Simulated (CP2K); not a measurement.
**Si2NH5Cl (SMILES [SiH3][N][SiH2]Cl) at PM6**

What is the vertical electron affinity of Si2NH5Cl at PM6? 

The results are computed with CP2K 2026.2.

7 further runs of the same task are left out: 2 that didn't finish, 5 set aside as unsound or not needed.

## (1) The structure to begin with

Si2NH5Cl has 9 atoms, charge 0, and is taken as a doublet. SMILES: `[SiH3][N][SiH2]Cl`. The coordinates come from a GFN2-xTB relaxation. This is one conformer, not always the lowest.

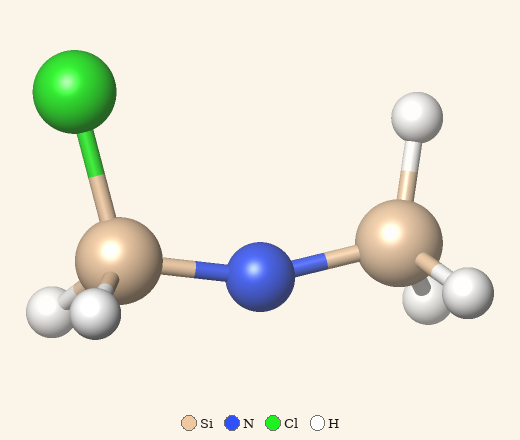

Viewed from a chosen angle; silicon light orange, nitrogen blue, chlorine green, hydrogen white.

## (2) Energy and forces at PM6

molecule.pdb reads:

```
HETATM    1 Si   MOL A   1       0.089   1.676   0.023  1.00  0.00          SI
HETATM    2 N    MOL A   1      -0.211   0.049  -0.297  1.00  0.00           N
HETATM    3 Si   MOL A   1      -0.175  -1.627  -0.149  1.00  0.00          SI
HETATM    4 Cl   MOL A   1       0.911  -2.204   1.463  1.00  0.00          CL
HETATM    5 H    MOL A   1       0.879   1.864   1.247  1.00  0.00           H
HETATM    6 H    MOL A   1       0.807   2.207  -1.144  1.00  0.00           H
HETATM    7 H    MOL A   1      -1.223   2.326   0.149  1.00  0.00           H
HETATM    8 H    MOL A   1      -1.542  -2.104   0.044  1.00  0.00           H
HETATM    9 H    MOL A   1       0.465  -2.187  -1.337  1.00  0.00           H
END
```

gas.inp reads:

```
&GLOBAL
  PROJECT_NAME gas
  RUN_TYPE ENERGY_FORCE
  PRINT_LEVEL MEDIUM
&END GLOBAL
&FORCE_EVAL
  METHOD Quickstep
  &DFT
    MULTIPLICITY 2
    LSD T
    &QS
      METHOD PM6
      EPS_DEFAULT 1.0E-10
      &SE
        &COULOMB
          CUTOFF [angstrom] 50
          RC_RANGE [angstrom] 0
        &END COULOMB
        &EXCHANGE
          CUTOFF [angstrom] 50
          RC_RANGE [angstrom] 0
        &END EXCHANGE
      &END SE
    &END QS
    &POISSON
      PERIODIC NONE
      POISSON_SOLVER ANALYTIC
    &END POISSON
    &SCF
      SCF_GUESS ATOMIC
      EPS_SCF 1.0E-06
      MAX_SCF 150
      ADDED_MOS 4
      &DIAGONALIZATION
        ALGORITHM STANDARD
      &END DIAGONALIZATION
      &MIXING
        METHOD DIRECT_P_MIXING
        ALPHA 0.4
      &END MIXING
    &END SCF
    &PRINT
      &MOMENTS
        PERIODIC F
        REFERENCE COM
        MAX_MOMENT 1
      &END MOMENTS
      &MO ON
        ENERGIES T
        OCCUPATION_NUMBERS T
        NDIGITS 6
        &EACH
          QS_SCF 0
        &END EACH
        ADD_LAST NUMERIC
      &END MO
      &HIRSHFELD OFF
      &END HIRSHFELD
    &END PRINT
  &END DFT
  &SUBSYS
    &CELL
      ABC 14.5 16.5 14.8
      PERIODIC NONE
    &END CELL
    &TOPOLOGY
      COORD_FILE_NAME molecule.pdb
      COORD_FILE_FORMAT PDB
      CONN_FILE_FORMAT OFF
      &CENTER_COORDINATES
      &END CENTER_COORDINATES
    &END TOPOLOGY
  &END SUBSYS
  &PRINT
    &FORCES ON
    &END FORCES
  &END PRINT
&END FORCE_EVAL
```

Started as:

```
$ OMP_NUM_THREADS=1 cp2k.psmp gas.inp > gas.out
```

The log of the run:

```text
CP2K| version string:                                       CP2K version 2026.2
[...]
 GLOBAL| Method name                                                        CP2K
[...]
 GLOBAL| Run type                                                   ENERGY_FORCE
[...]
                             - Atoms:                                          9
[...]
                             - Spherical basis functions:                     36
[...]
 Number of electrons:                                                         13
[...]
     1 P_Mix/Diag. 0.40E+00    0.0     0.36441454       -19.0580653118 -1.91E+01
[...]
    25 DIIS/Diag.  0.34E-06    0.0     0.00000066       -23.8340644761 -1.73E-11
  *** SCF run converged in    25 steps ***
  Core-core repulsion energy [eV]:                           1170.86089858515174
  Core Hamiltonian energy [eV]:                             -1002.84929936147046
  Two-electron integral energy [eV]:                        -1633.13895309088389
  Electronic energy [eV]:                                   -1819.41877590691229
  Total energy [eV]:                                         -648.55787732176054
  Atomic reference energy [eV]:                               647.80666584569326
  Heat of formation [kcal/mol]:                               -17.32334954824719
[...]
 SE_DIPOLE| Moment [Debye]          0.37274539      -0.83372546       0.62244459
 SE_DIPOLE| Derivative [a.u.]       0.00000000       0.00000000       0.00000000
 ENERGY| Total FORCE_EVAL ( QS ) energy [hartree]            -23.834064476127626
 FORCES| Atomic forces [hartree/bohr]
 FORCES|   Atom     x               y               z               |f|
 FORCES|      1  5.45959577E-03  3.83744576E-02  6.67768493E-03   3.93318911E-02
 FORCES|      2 -6.61236754E-03 -1.24540209E-02 -9.59000018E-03   1.70526873E-02
 FORCES|      3 -8.56053332E-04 -2.78733268E-02  5.17377272E-04   2.78912684E-02
 FORCES|      4  3.37219302E-03 -3.94802164E-03  5.09036724E-03   7.27120343E-03
 FORCES|      5  1.54997911E-04  1.26057051E-03  8.72152307E-05   1.27305493E-03
 FORCES|      6  2.36418967E-03 -8.20493282E-04 -2.10206146E-03   3.26822037E-03
 FORCES|      7 -2.59689706E-03 -1.12787204E-04  1.37251743E-03   2.93945563E-03
 FORCES|      8 -1.66901191E-03  2.77710170E-03 -3.75802483E-04   3.26176671E-03
 FORCES|      9  3.83353473E-04  2.79651999E-03 -1.67729798E-03   3.28341476E-03
 FORCES| Sum    -1.70002901E-16 -1.38777878E-16 -2.32452946E-16
 FORCES| Total atomic force                                       3.19678992E-16
[...]
```

Wall time 1.2 s (1 thread of Intel Xeon Platinum 8375C at 2.90GHz (Ice Lake), shared host); peak memory 0.19 GiB.

## (3) The singlet anion, same level

molecule.pdb is that of step 2.

mol.inp reads:

```
&GLOBAL
  PROJECT_NAME mol
  RUN_TYPE ENERGY_FORCE
  PRINT_LEVEL MEDIUM
&END GLOBAL

&FORCE_EVAL
  METHOD QUICKSTEP
  &DFT
    CHARGE -1
    MULTIPLICITY 1
    &QS
      METHOD PM6
      EPS_DEFAULT 1.0E-10
      &SE
        &COULOMB
          CUTOFF [angstrom] 50
          RC_RANGE [angstrom] 0
        &END COULOMB
        &EXCHANGE
          CUTOFF [angstrom] 50
          RC_RANGE [angstrom] 0
        &END EXCHANGE
      &END SE
    &END QS
    # isolated system
    &POISSON
      PERIODIC NONE
      POISSON_SOLVER ANALYTIC
    &END POISSON
    # SCF settings
    &SCF
      SCF_GUESS ATOMIC
      EPS_SCF 1.0E-06
      MAX_SCF 40
      &OT ON
        MINIMIZER CG
        PRECONDITIONER FULL_SINGLE_INVERSE
      &END OT
      &OUTER_SCF
        EPS_SCF 1.0E-06
        MAX_SCF 10
      &END OUTER_SCF
    &END SCF
    # extra output
    &PRINT
      &MOMENTS
        PERIODIC F
        REFERENCE COM
        MAX_MOMENT 1
      &END MOMENTS
      &MO_CUBES
        NLUMO 3
        NHOMO -1
        WRITE_CUBE F
      &END MO_CUBES
      &HIRSHFELD OFF
      &END HIRSHFELD
    &END PRINT
  &END DFT
  &SUBSYS
    &CELL
      ABC [angstrom] 14.5 16.5 14.8
      PERIODIC NONE
    &END CELL
    &TOPOLOGY
      COORD_FILE_NAME molecule.pdb
      COORD_FILE_FORMAT PDB
      CONN_FILE_FORMAT OFF
      &CENTER_COORDINATES
      &END CENTER_COORDINATES
    &END TOPOLOGY
  &END SUBSYS
  # extra output
  &PRINT
    &FORCES ON
    &END FORCES
  &END PRINT
&END FORCE_EVAL
```

Started as:

```
$ OMP_NUM_THREADS=1 cp2k.psmp -i mol.inp > mol.out 2>&1
```

The log of the run:

```text
CP2K| version string:                                       CP2K version 2026.2
[...]
 GLOBAL| Method name                                                        CP2K
[...]
 GLOBAL| Run type                                                   ENERGY_FORCE
[...]
                             - Atoms:                                          9
[...]
                             - Spherical basis functions:                     36
[...]
 Number of electrons:                                                         26
[...]
     1 OT CG       0.80E-01    0.0     0.24053811       -19.8227492746 -1.98E+01
[...]
     7 OT CG       0.35E+00    0.0     0.00000056       -23.9810300471 -1.03E-10
  *** SCF run converged in     7 steps ***
  Core-core repulsion energy [eV]:                           1170.86089858515174
  Core Hamiltonian energy [eV]:                             -1036.08121558005746
  Two-electron integral energy [eV]:                        -1574.67339378216911
  Electronic energy [eV]:                                   -1823.41791247114179
  Total energy [eV]:                                         -652.55701388599027
  Atomic reference energy [eV]:                               647.80666584569326
  Heat of formation [kcal/mol]:                              -109.54563688071728
[...]
 SE_DIPOLE| Moment [Debye]         -0.97673451       2.09919672      -1.52845623
 SE_DIPOLE| Derivative [a.u.]       0.00000000       0.00000000       0.00000000
 *** WARNING in qs_scf_post_se.F:140 :: Printing of MO cube files not ***
 *** implemented for Semi-Empirical method.                           ***
 ENERGY| Total FORCE_EVAL ( QS ) energy [hartree]            -23.981030047069780
 FORCES| Atomic forces [hartree/bohr]
 FORCES|   Atom     x               y               z               |f|
 FORCES|      1 -1.38703689E-02 -5.39897883E-02 -1.64454944E-02   5.81183160E-02
 FORCES|      2  1.09670642E-02 -2.26083095E-02  1.66615193E-02   3.01499317E-02
 FORCES|      3 -9.23373273E-03  7.57745812E-02 -1.76427105E-02   7.83473944E-02
 FORCES|      4  7.29454263E-03 -1.02184602E-02  1.11893085E-02   1.68174881E-02
 FORCES|      5 -1.06128166E-04  5.74985181E-03 -7.23724836E-04   5.79619157E-03
 FORCES|      6  1.02545867E-03  8.56262130E-03  3.56514055E-03   9.33168131E-03
 FORCES|      7  3.50342778E-03  8.36819924E-03  1.95493828E-03   9.28022351E-03
 FORCES|      8  2.76959378E-03 -6.00374016E-03 -1.06118632E-03   6.69639172E-03
 FORCES|      9 -2.34985726E-03 -5.63495547E-03  2.50220937E-03   6.59815156E-03
 FORCES| Sum    -2.98372438E-16 -2.77555756E-16  2.08166817E-16
 FORCES| Total atomic force                                       4.57598878E-16
[...]
```

Wall time 2.1 s (1 thread of Intel Xeon Platinum 8375C at 2.90GHz (Ice Lake), shared host); peak memory 0.19 GiB.

## (4) Results

At PM6:

| quantity | value |
| --- | --- |
| doublet Si2NH5Cl: total energy | -23.83406 Eh |
| doublet Si2NH5Cl: dipole moment | 1.11 D |
| doublet Si2NH5Cl: HOMO energy (highest over α and β) | -10.43 eV |
| doublet Si2NH5Cl: LUMO energy (lowest over α and β) | -3.21 eV |
| doublet Si2NH5Cl: heat of formation at this unrelaxed shape | -17.3 kcal/mol |
| doublet Si2NH5Cl: largest force on an atom | 2.023 eV/Å |
| singlet anion: total energy | -23.98103 Eh |
| singlet anion: heat of formation at this unrelaxed shape | -109.5 kcal/mol |
| singlet anion: largest force on an atom | 4.029 eV/Å |
| vertical electron affinity (to the singlet anion) | 3.999 eV |

At fixed nuclei the extra electron is bound by 4.00 eV (92 kcal/mol). The largest force (doublet Si2NH5Cl) is 2.02 eV/Å: the shape isn't a stationary point for this species at this level. A minimal valence basis can't be trusted even for the sign of an electron affinity.
